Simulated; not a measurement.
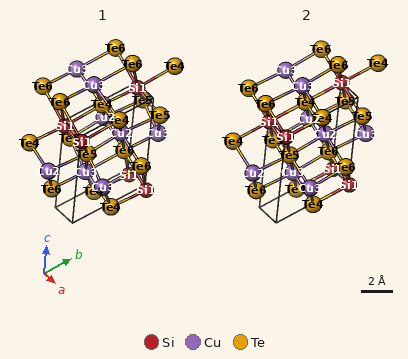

Two geometries of crystalline Cu2SiTe3 (built on the NaPr2Se3-71 type type), drawn at one scale. One is the start of a relaxation, the other its converged end. Style: ball-and-stick. Shown: the cell of the calculation, reduced to other axes, slightly off an axis. Lengths and directions refer to the drawn axes.

All numbers below come from DFT, PBEsol, plane waves, PAW. Settings: plane-wave cutoff 420 eV; k-point mesh 6 × 6 × 6; occupations fermi dirac; smearing width 0.05 eV; no spin polarisation; cell and atoms relaxed; force threshold 0.01 eV/Å; at most 120 steps.

> Which one is relaxed?

Structure 2 is the relaxed one. Case: shaken. After 5 accepted moves (6 points after the start) the energy has fallen by 129 meV per atom. The largest force component goes from 1.6 to 0.0047 eV/Å. Pressure: 3.44 GPa at the start and 0.02 GPa at the end. The SCF was repeated once at an unchanged geometry on a basis and grid sized afresh for the cell, which shifted the energy by less than 0.05 meV per atom at most. The largest move relative to the cell is that of Si1, 0.29 Å roughly along [−3 0 2]. By element the largest moves are Si 0.29 Å, Cu 0.28 Å, Te 0.25 Å. The drawn cell changes as follows: a unchanged at 3.903 Å, b 5.426 → 5.444 Å (+0.3 %), c 6.711 → 6.713 Å (0.0 %), α 66.9° → 66.1°, β 73.4° → 73.1°, γ 89.7° → 90.0°; the volume changes by −0.7 %. Some distances before and after: Cu3–Te4 3.112 → 2.707 Å, Si1–Te6 3.160 → 2.790 Å, Cu2–Te4 2.393 → 2.707 Å, Si1–Te5 2.477 → 2.789 Å. Bond angles that change, for instance: Te5–Si1–Te6 163.9° → 180.0°, Cu2–Te5–Cu3 107.0° → 91.8°, Te5–Cu2–Te5 160.5° → 175.1°. The space group (tolerance 0.01 Å) goes from P1 (No. 1) to Immm (No. 71).

The PBEsol relaxation behind this (6 atoms in its input) took 3.7 min of wall time on 2 threads of Intel Xeon at 2.5 GHz (Skylake/Cascade Lake), with a peak memory of 0.81 GiB. Command: `dft run input.yaml --threads 2 --pin off --max-ram 2211MiB --backend cpu --events-out ev --progress --plain --runs-dir out`. The host was shared, and the program was a development build.
